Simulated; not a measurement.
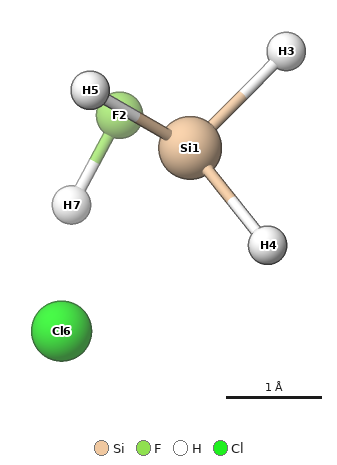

*The input geometry (ball-and-stick view, seen at a tilt; atoms are numbered from 1 in the order of the input).*

Bond lengths as drawn: F–H 1.07 Å and H–Si 1.48 to 1.49 Å.

## Molecular dynamics, with input and output: SiH4ClF (part 1 of 3)

System: SiH4ClF.
Method: RKS B3LYP/def2-SVP.

It belongs to a series of runs on one base structure; here: dynamics from the highest image of the converged band. Figures and captions count atoms from 1; the log counts them from 0 in places.

### Input file
```yaml
crystal:
  periodic: [false, false, false]
  atoms:
    - { symbol: Si, position_ang: [-0.160849, 0.039533, -0.082868] }
    - { symbol: F, position_ang: [-0.083448, -0.340315, 1.825891] }
    - { symbol: H, position_ang: [1.302416, 0.278569, 0.078344] }
    - { symbol: H, position_ang: [-0.584911, 1.128115, -1.001986] }
    - { symbol: H, position_ang: [-0.426686, -1.318223, -0.603477] }
    - { symbol: Cl, position_ang: [-2.383031, 0.365021, 0.970384] }
    - { symbol: H, position_ang: [-1.134691, -0.152701, 1.910311] }
basis:
  gaussian: { orbitals: def2-SVP }
hamiltonian:
  xc: b3lyp
md:
  timestep: 0.5
  n_steps: 200
  ensemble: nve
  temperature: 100.0
  initial_velocities: maxwell_boltzmann
  seed: 9126
```

Launch command:
```bash
dft run input.yaml --threads 1 --pin off --max-ram 2048MiB --backend cpu --events-out ev --progress --plain --runs-dir out
```

### The program's output
```
Engine: dft, aarch64-unknown-linux-gnu
Functional definition: B3LYP
  parameter a0 = 0.2
  parameter ax = 0.72
  parameter ac = 0.81
  exchange = (1 - a0 - ax)*slater_x + ax*b88_x + a0*exact_x
  correlation = (1 - ac)*vwn_rpa_c + ac*lyp_c
708 factors; integrals over basis functions are off by at most 3.2e-4 eV
mean field evaluation 1: about -23173.5009 eV, gradient 2.5e1 eV
mean field evaluation 2: about -23172.8474 eV, gradient 3.5e1 eV
mean field evaluation 4: about -23174.6125 eV, gradient 1.3e0 eV
mean field evaluation 8: about -23174.6196 eV, gradient 6.4e-3 eV
mean field -23174.61960017 eV, -851.6515619850 hartree, gradient 4.8e-5 eV, S^2 0.000000; 0 other end points of the search recorded, 0 dependent functions left out
the calculation of the forces begins
reference -23174.61981400 eV, -851.6515698430 hartree; 22, 22 occupied and 48, 48 virtual orbitals, 708 factors
md step     0: t =     0.00 fs  T =   100.0 K  F+E_penalty+E_count = -23174.61960017 eV  E_kin = 0.064630 eV  conserved = -23174.55497017 eV  (21 SCF iters)
these checks for a lower state are left out or cut short: starts, cluster_reference, orbital_swaps, neighbouring_geometries, increment
708 factors; integrals over basis functions are off by at most 3.2e-4 eV
mean field evaluation 16: about -23174.6190 eV, gradient 2.0e-4 eV
mean field -23174.61898932 eV, -851.6515395365 hartree, gradient 1.9e-5 eV, S^2 0.000000; 0 other end points of the search recorded, 0 dependent functions left out
the calculation of the forces begins
reference -23174.61920297 eV, -851.6515473881 hartree; 22, 22 occupied and 48, 48 virtual orbitals, 708 factors
md step     1: t =     0.50 fs  T =    99.1 K  F+E_penalty+E_count = -23174.61898932 eV  E_kin = 0.064021 eV  conserved = -23174.55496805 eV  (20 SCF iters)
[... from here on the SCF iterations and repeated set-up lines of each step are left out, up to the last step ...]
md step     2: t =     1.00 fs  T =    96.5 K  F+E_penalty+E_count = -23174.61735490 eV  E_kin = 0.062394 eV  conserved = -23174.55496121 eV  (21 SCF iters)
md step     3: t =     1.50 fs  T =    92.6 K  F+E_penalty+E_count = -23174.61480791 eV  E_kin = 0.059857 eV  conserved = -23174.55495042 eV  (21 SCF iters)
md step     4: t =     2.00 fs  T =    87.6 K  F+E_penalty+E_count = -23174.61152168 eV  E_kin = 0.056585 eV  conserved = -23174.55493701 eV  (20 SCF iters)
md step     5: t =     2.50 fs  T =    81.7 K  F+E_penalty+E_count = -23174.60771062 eV  E_kin = 0.052788 eV  conserved = -23174.55492269 eV  (21 SCF iters)
md step     6: t =     3.00 fs  T =    75.3 K  F+E_penalty+E_count = -23174.60360318 eV  E_kin = 0.048694 eV  conserved = -23174.55490925 eV  (21 SCF iters)
md step     7: t =     3.50 fs  T =    68.9 K  F+E_penalty+E_count = -23174.59941363 eV  E_kin = 0.044515 eV  conserved = -23174.55489820 eV  (21 SCF iters)
md step     8: t =     4.00 fs  T =    62.6 K  F+E_penalty+E_count = -23174.59531856 eV  E_kin = 0.040428 eV  conserved = -23174.55489047 eV  (20 SCF iters)
md step     9: t =     4.50 fs  T =    56.6 K  F+E_penalty+E_count = -23174.59144215 eV  E_kin = 0.036556 eV  conserved = -23174.55488628 eV  (18 SCF iters)
md step    10: t =     5.00 fs  T =    51.0 K  F+E_penalty+E_count = -23174.58785319 eV  E_kin = 0.032968 eV  conserved = -23174.55488510 eV  (18 SCF iters)
md step    11: t =     5.50 fs  T =    45.9 K  F+E_penalty+E_count = -23174.58457338 eV  E_kin = 0.029688 eV  conserved = -23174.55488579 eV  (19 SCF iters)
md step    12: t =     6.00 fs  T =    41.3 K  F+E_penalty+E_count = -23174.58159410 eV  E_kin = 0.026707 eV  conserved = -23174.55488703 eV  (22 SCF iters)
md step    13: t =     6.50 fs  T =    37.1 K  F+E_penalty+E_count = -23174.57889699 eV  E_kin = 0.024009 eV  conserved = -23174.55488755 eV  (21 SCF iters)
md step    14: t =     7.00 fs  T =    33.4 K  F+E_penalty+E_count = -23174.57647335 eV  E_kin = 0.021587 eV  conserved = -23174.55488658 eV  (20 SCF iters)
md step    15: t =     7.50 fs  T =    30.1 K  F+E_penalty+E_count = -23174.57433773 eV  E_kin = 0.019454 eV  conserved = -23174.55488375 eV  (20 SCF iters)
md step    16: t =     8.00 fs  T =    27.3 K  F+E_penalty+E_count = -23174.57253358 eV  E_kin = 0.017654 eV  conserved = -23174.55487920 eV  (20 SCF iters)
md step    17: t =     8.50 fs  T =    25.2 K  F+E_penalty+E_count = -23174.57113059 eV  E_kin = 0.016257 eV  conserved = -23174.55487373 eV  (20 SCF iters)
md step    18: t =     9.00 fs  T =    23.7 K  F+E_penalty+E_count = -23174.57021384 eV  E_kin = 0.015346 eV  conserved = -23174.55486826 eV  (21 SCF iters)
md step    19: t =     9.50 fs  T =    23.2 K  F+E_penalty+E_count = -23174.56986877 eV  E_kin = 0.015005 eV  conserved = -23174.55486388 eV  (20 SCF iters)
md step    20: t =    10.00 fs  T =    23.7 K  F+E_penalty+E_count = -23174.57016380 eV  E_kin = 0.015302 eV  conserved = -23174.55486163 eV  (23 SCF iters)
md step    21: t =    10.50 fs  T =    25.2 K  F+E_penalty+E_count = -23174.57113447 eV  E_kin = 0.016272 eV  conserved = -23174.55486281 eV  (21 SCF iters)
md step    22: t =    11.00 fs  T =    27.7 K  F+E_penalty+E_count = -23174.57276856 eV  E_kin = 0.017902 eV  conserved = -23174.55486692 eV  (21 SCF iters)
md step    23: t =    11.50 fs  T =    31.1 K  F+E_penalty+E_count = -23174.57500151 eV  E_kin = 0.020127 eV  conserved = -23174.55487443 eV  (21 SCF iters)
md step    24: t =    12.00 fs  T =    35.3 K  F+E_penalty+E_count = -23174.57771363 eV  E_kin = 0.022829 eV  conserved = -23174.55488503 eV  (21 SCF iters)
md step    25: t =    12.50 fs  T =    40.0 K  F+E_penalty+E_count = -23174.58073589 eV  E_kin = 0.025838 eV  conserved = -23174.55489741 eV  (21 SCF iters)
md step    26: t =    13.00 fs  T =    44.8 K  F+E_penalty+E_count = -23174.58386466 eV  E_kin = 0.028953 eV  conserved = -23174.55491144 eV  (20 SCF iters)
md step    27: t =    13.50 fs  T =    49.4 K  F+E_penalty+E_count = -23174.58687684 eV  E_kin = 0.031952 eV  conserved = -23174.55492528 eV  (20 SCF iters)
md step    28: t =    14.00 fs  T =    53.6 K  F+E_penalty+E_count = -23174.58955367 eV  E_kin = 0.034616 eV  conserved = -23174.55493746 eV  (20 SCF iters)
md step    29: t =    14.50 fs  T =    56.9 K  F+E_penalty+E_count = -23174.59170333 eV  E_kin = 0.036757 eV  conserved = -23174.55494662 eV  (21 SCF iters)
md step    30: t =    15.00 fs  T =    59.2 K  F+E_penalty+E_count = -23174.59318214 eV  E_kin = 0.038230 eV  conserved = -23174.55495175 eV  (21 SCF iters)
md step    31: t =    15.50 fs  T =    60.3 K  F+E_penalty+E_count = -23174.59391068 eV  E_kin = 0.038958 eV  conserved = -23174.55495230 eV  (21 SCF iters)
md step    32: t =    16.00 fs  T =    60.2 K  F+E_penalty+E_count = -23174.59388205 eV  E_kin = 0.038934 eV  conserved = -23174.55494836 eV  (20 SCF iters)
md step    33: t =    16.50 fs  T =    59.1 K  F+E_penalty+E_count = -23174.59316026 eV  E_kin = 0.038220 eV  conserved = -23174.55494066 eV  (20 SCF iters)
md step    34: t =    17.00 fs  T =    57.2 K  F+E_penalty+E_count = -23174.59186853 eV  E_kin = 0.036938 eV  conserved = -23174.55493048 eV  (21 SCF iters)
md step    35: t =    17.50 fs  T =    54.5 K  F+E_penalty+E_count = -23174.59016907 eV  E_kin = 0.035250 eV  conserved = -23174.55491941 eV  (20 SCF iters)
md step    36: t =    18.00 fs  T =    51.6 K  F+E_penalty+E_count = -23174.58823791 eV  E_kin = 0.033329 eV  conserved = -23174.55490907 eV  (20 SCF iters)
md step    37: t =    18.50 fs  T =    48.5 K  F+E_penalty+E_count = -23174.58623948 eV  E_kin = 0.031339 eV  conserved = -23174.55490077 eV  (21 SCF iters)
md step    38: t =    19.00 fs  T =    45.5 K  F+E_penalty+E_count = -23174.58430592 eV  E_kin = 0.029411 eV  conserved = -23174.55489533 eV  (18 SCF iters)
md step    39: t =    19.50 fs  T =    42.8 K  F+E_penalty+E_count = -23174.58252496 eV  E_kin = 0.027632 eV  conserved = -23174.55489282 eV  (21 SCF iters)
md step    40: t =    20.00 fs  T =    40.3 K  F+E_penalty+E_count = -23174.58093820 eV  E_kin = 0.026046 eV  conserved = -23174.55489264 eV  (20 SCF iters)
md step    41: t =    20.50 fs  T =    38.1 K  F+E_penalty+E_count = -23174.57954920 eV  E_kin = 0.024655 eV  conserved = -23174.55489390 eV  (21 SCF iters)
md step    42: t =    21.00 fs  T =    36.3 K  F+E_penalty+E_count = -23174.57833830 eV  E_kin = 0.023443 eV  conserved = -23174.55489548 eV  (20 SCF iters)
md step    43: t =    21.50 fs  T =    34.6 K  F+E_penalty+E_count = -23174.57728026 eV  E_kin = 0.022384 eV  conserved = -23174.55489637 eV  (23 SCF iters)
md step    44: t =    22.00 fs  T =    33.2 K  F+E_penalty+E_count = -23174.57636044 eV  E_kin = 0.021464 eV  conserved = -23174.55489599 eV  (21 SCF iters)
md step    45: t =    22.50 fs  T =    32.0 K  F+E_penalty+E_count = -23174.57558548 eV  E_kin = 0.020692 eV  conserved = -23174.55489379 eV  (21 SCF iters)
md step    46: t =    23.00 fs  T =    31.1 K  F+E_penalty+E_count = -23174.57498860 eV  E_kin = 0.020098 eV  conserved = -23174.55489010 eV  (21 SCF iters)
md step    47: t =    23.50 fs  T =    30.5 K  F+E_penalty+E_count = -23174.57462669 eV  E_kin = 0.019741 eV  conserved = -23174.55488543 eV  (21 SCF iters)
md step    48: t =    24.00 fs  T =    30.5 K  F+E_penalty+E_count = -23174.57457275 eV  E_kin = 0.019692 eV  conserved = -23174.55488105 eV  (22 SCF iters)
md step    49: t =    24.50 fs  T =    31.0 K  F+E_penalty+E_count = -23174.57490207 eV  E_kin = 0.020025 eV  conserved = -23174.55487681 eV  (22 SCF iters)
md step    50: t =    25.00 fs  T =    32.2 K  F+E_penalty+E_count = -23174.57568157 eV  E_kin = 0.020808 eV  conserved = -23174.55487401 eV  (22 SCF iters)
md step    51: t =    25.50 fs  T =    34.2 K  F+E_penalty+E_count = -23174.57695485 eV  E_kin = 0.022082 eV  conserved = -23174.55487331 eV  (21 SCF iters)
md step    52: t =    26.00 fs  T =    36.9 K  F+E_penalty+E_count = -23174.57873210 eV  E_kin = 0.023857 eV  conserved = -23174.55487518 eV  (22 SCF iters)
md step    53: t =    26.50 fs  T =    40.4 K  F+E_penalty+E_count = -23174.58098292 eV  E_kin = 0.026103 eV  conserved = -23174.55487973 eV  (22 SCF iters)
md step    54: t =    27.00 fs  T =    44.5 K  F+E_penalty+E_count = -23174.58363384 eV  E_kin = 0.028747 eV  conserved = -23174.55488683 eV  (22 SCF iters)
md step    55: t =    27.50 fs  T =    49.0 K  F+E_penalty+E_count = -23174.58657072 eV  E_kin = 0.031675 eV  conserved = -23174.55489603 eV  (22 SCF iters)
md step    56: t =    28.00 fs  T =    53.8 K  F+E_penalty+E_count = -23174.58964605 eV  E_kin = 0.034739 eV  conserved = -23174.55490657 eV  (21 SCF iters)
md step    57: t =    28.50 fs  T =    58.4 K  F+E_penalty+E_count = -23174.59269101 eV  E_kin = 0.037774 eV  conserved = -23174.55491744 eV  (22 SCF iters)
md step    58: t =    29.00 fs  T =    62.8 K  F+E_penalty+E_count = -23174.59553057 eV  E_kin = 0.040604 eV  conserved = -23174.55492691 eV  (21 SCF iters)
md step    59: t =    29.50 fs  T =    66.6 K  F+E_penalty+E_count = -23174.59800391 eV  E_kin = 0.043069 eV  conserved = -23174.55493519 eV  (22 SCF iters)
md step    60: t =    30.00 fs  T =    69.7 K  F+E_penalty+E_count = -23174.59997844 eV  E_kin = 0.045038 eV  conserved = -23174.55494061 eV  (22 SCF iters)
md step    61: t =    30.50 fs  T =    71.8 K  F+E_penalty+E_count = -23174.60136802 eV  E_kin = 0.046426 eV  conserved = -23174.55494249 eV  (22 SCF iters)
md step    62: t =    31.00 fs  T =    73.0 K  F+E_penalty+E_count = -23174.60214275 eV  E_kin = 0.047202 eV  conserved = -23174.55494062 eV  (22 SCF iters)
md step    63: t =    31.50 fs  T =    73.3 K  F+E_penalty+E_count = -23174.60233213 eV  E_kin = 0.047397 eV  conserved = -23174.55493534 eV  (22 SCF iters)
md step    64: t =    32.00 fs  T =    72.9 K  F+E_penalty+E_count = -23174.60201952 eV  E_kin = 0.047092 eV  conserved = -23174.55492752 eV  (22 SCF iters)
md step    65: t =    32.50 fs  T =    71.8 K  F+E_penalty+E_count = -23174.60132850 eV  E_kin = 0.046410 eV  conserved = -23174.55491843 eV  (23 SCF iters)
md step    66: t =    33.00 fs  T =    70.4 K  F+E_penalty+E_count = -23174.60040267 eV  E_kin = 0.045493 eV  conserved = -23174.55490946 eV  (21 SCF iters)
md step    67: t =    33.50 fs  T =    68.8 K  F+E_penalty+E_count = -23174.59938331 eV  E_kin = 0.044481 eV  conserved = -23174.55490200 eV  (20 SCF iters)
md step    68: t =    34.00 fs  T =    67.3 K  F+E_penalty+E_count = -23174.59838828 eV  E_kin = 0.043491 eV  conserved = -23174.55489697 eV  (21 SCF iters)
md step    69: t =    34.50 fs  T =    65.9 K  F+E_penalty+E_count = -23174.59749742 eV  E_kin = 0.042603 eV  conserved = -23174.55489473 eV  (21 SCF iters)
md step    70: t =    35.00 fs  T =    64.8 K  F+E_penalty+E_count = -23174.59674672 eV  E_kin = 0.041852 eV  conserved = -23174.55489502 eV  (20 SCF iters)
md step    71: t =    35.50 fs  T =    63.8 K  F+E_penalty+E_count = -23174.59613224 eV  E_kin = 0.041235 eV  conserved = -23174.55489708 eV  (20 SCF iters)
md step    72: t =    36.00 fs  T =    63.0 K  F+E_penalty+E_count = -23174.59562218 eV  E_kin = 0.040722 eV  conserved = -23174.55489979 eV  (22 SCF iters)
md step    73: t =    36.50 fs  T =    62.3 K  F+E_penalty+E_count = -23174.59517393 eV  E_kin = 0.040272 eV  conserved = -23174.55490203 eV  (22 SCF iters)
md step    74: t =    37.00 fs  T =    61.7 K  F+E_penalty+E_count = -23174.59475178 eV  E_kin = 0.039849 eV  conserved = -23174.55490289 eV  (21 SCF iters)
md step    75: t =    37.50 fs  T =    61.0 K  F+E_penalty+E_count = -23174.59434142 eV  E_kin = 0.039440 eV  conserved = -23174.55490183 eV  (22 SCF iters)
md step    76: t =    38.00 fs  T =    60.4 K  F+E_penalty+E_count = -23174.59395867 eV  E_kin = 0.039060 eV  conserved = -23174.55489878 eV  (22 SCF iters)
md step    77: t =    38.50 fs  T =    60.0 K  F+E_penalty+E_count = -23174.59365085 eV  E_kin = 0.038757 eV  conserved = -23174.55489407 eV  (22 SCF iters)
md step    78: t =    39.00 fs  T =    59.7 K  F+E_penalty+E_count = -23174.59349152 eV  E_kin = 0.038603 eV  conserved = -23174.55488841 eV  (20 SCF iters)
md step    79: t =    39.50 fs  T =    59.9 K  F+E_penalty+E_count = -23174.59356967 eV  E_kin = 0.038687 eV  conserved = -23174.55488267 eV  (21 SCF iters)
md step    80: t =    40.00 fs  T =    60.5 K  F+E_penalty+E_count = -23174.59397569 eV  E_kin = 0.039098 eV  conserved = -23174.55487779 eV  (21 SCF iters)
md step    81: t =    40.50 fs  T =    61.8 K  F+E_penalty+E_count = -23174.59478690 eV  E_kin = 0.039912 eV  conserved = -23174.55487516 eV  (20 SCF iters)
md step    82: t =    41.00 fs  T =    63.7 K  F+E_penalty+E_count = -23174.59605191 eV  E_kin = 0.041177 eV  conserved = -23174.55487447 eV  (21 SCF iters)
md step    83: t =    41.50 fs  T =    66.4 K  F+E_penalty+E_count = -23174.59778278 eV  E_kin = 0.042906 eV  conserved = -23174.55487653 eV  (21 SCF iters)
md step    84: t =    42.00 fs  T =    69.7 K  F+E_penalty+E_count = -23174.59994713 eV  E_kin = 0.045066 eV  conserved = -23174.55488133 eV  (20 SCF iters)
md step    85: t =    42.50 fs  T =    73.6 K  F+E_penalty+E_count = -23174.60246735 eV  E_kin = 0.047579 eV  conserved = -23174.55488794 eV  (20 SCF iters)
md step    86: t =    43.00 fs  T =    77.9 K  F+E_penalty+E_count = -23174.60522835 eV  E_kin = 0.050331 eV  conserved = -23174.55489703 eV  (21 SCF iters)
md step    87: t =    43.50 fs  T =    82.3 K  F+E_penalty+E_count = -23174.60808444 eV  E_kin = 0.053177 eV  conserved = -23174.55490696 eV  (20 SCF iters)
md step    88: t =    44.00 fs  T =    86.6 K  F+E_penalty+E_count = -23174.61087767 eV  E_kin = 0.055961 eV  conserved = -23174.55491668 eV  (23 SCF iters)
md step    89: t =    44.50 fs  T =    90.6 K  F+E_penalty+E_count = -23174.61345529 eV  E_kin = 0.058531 eV  conserved = -23174.55492473 eV  (21 SCF iters)
md step    90: t =    45.00 fs  T =    94.0 K  F+E_penalty+E_count = -23174.61568981 eV  E_kin = 0.060760 eV  conserved = -23174.55493029 eV  (21 SCF iters)
md step    91: t =    45.50 fs  T =    96.8 K  F+E_penalty+E_count = -23174.61749502 eV  E_kin = 0.062563 eV  conserved = -23174.55493235 eV  (21 SCF iters)
md step    92: t =    46.00 fs  T =    98.9 K  F+E_penalty+E_count = -23174.61883875 eV  E_kin = 0.063908 eV  conserved = -23174.55493072 eV  (21 SCF iters)
md step    93: t =    46.50 fs  T =   100.3 K  F+E_penalty+E_count = -23174.61974671 eV  E_kin = 0.064821 eV  conserved = -23174.55492569 eV  (21 SCF iters)
md step    94: t =    47.00 fs  T =   101.2 K  F+E_penalty+E_count = -23174.62029824 eV  E_kin = 0.065380 eV  conserved = -23174.55491826 eV  (21 SCF iters)
md step    95: t =    47.50 fs  T =   101.7 K  F+E_penalty+E_count = -23174.62061275 eV  E_kin = 0.065703 eV  conserved = -23174.55490931 eV  (21 SCF iters)
md step    96: t =    48.00 fs  T =   102.0 K  F+E_penalty+E_count = -23174.62083162 eV  E_kin = 0.065931 eV  conserved = -23174.55490038 eV  (21 SCF iters)
md step    97: t =    48.50 fs  T =   102.4 K  F+E_penalty+E_count = -23174.62109599 eV  E_kin = 0.066203 eV  conserved = -23174.55489270 eV  (21 SCF iters)
md step    98: t =    49.00 fs  T =   103.1 K  F+E_penalty+E_count = -23174.62152735 eV  E_kin = 0.066640 eV  conserved = -23174.55488717 eV  (20 SCF iters)
md step    99: t =    49.50 fs  T =   104.2 K  F+E_penalty+E_count = -23174.62221372 eV  E_kin = 0.067330 eV  conserved = -23174.55488403 eV  (21 SCF iters)
md step   100: t =    50.00 fs  T =   105.7 K  F+E_penalty+E_count = -23174.62320455 eV  E_kin = 0.068321 eV  conserved = -23174.55488320 eV  (22 SCF iters)
md step   101: t =    50.50 fs  T =   107.7 K  F+E_penalty+E_count = -23174.62451370 eV  E_kin = 0.069630 eV  conserved = -23174.55488394 eV  (22 SCF iters)
md step   102: t =    51.00 fs  T =   110.2 K  F+E_penalty+E_count = -23174.62613014 eV  E_kin = 0.071245 eV  conserved = -23174.55488533 eV  (22 SCF iters)
md step   103: t =    51.50 fs  T =   113.2 K  F+E_penalty+E_count = -23174.62803204 eV  E_kin = 0.073146 eV  conserved = -23174.55488638 eV  (22 SCF iters)
md step   104: t =    52.00 fs  T =   116.5 K  F+E_penalty+E_count = -23174.63020154 eV  E_kin = 0.075315 eV  conserved = -23174.55488655 eV  (22 SCF iters)
md step   105: t =    52.50 fs  T =   120.3 K  F+E_penalty+E_count = -23174.63263554 eV  E_kin = 0.077750 eV  conserved = -23174.55488538 eV  (22 SCF iters)
md step   106: t =    53.00 fs  T =   124.5 K  F+E_penalty+E_count = -23174.63535228 eV  E_kin = 0.080469 eV  conserved = -23174.55488285 eV  (22 SCF iters)
md step   107: t =    53.50 fs  T =   129.2 K  F+E_penalty+E_count = -23174.63839184 eV  E_kin = 0.083513 eV  conserved = -23174.55487928 eV  (22 SCF iters)
```

Run time: the B3LYP/def2-SVP dynamics run behind this (7 atoms in its input) took 5.3 min of wall time on one thread of Arm Neoverse V2, with a peak memory of 0.12 GiB. The host was shared, and the program was a development build.
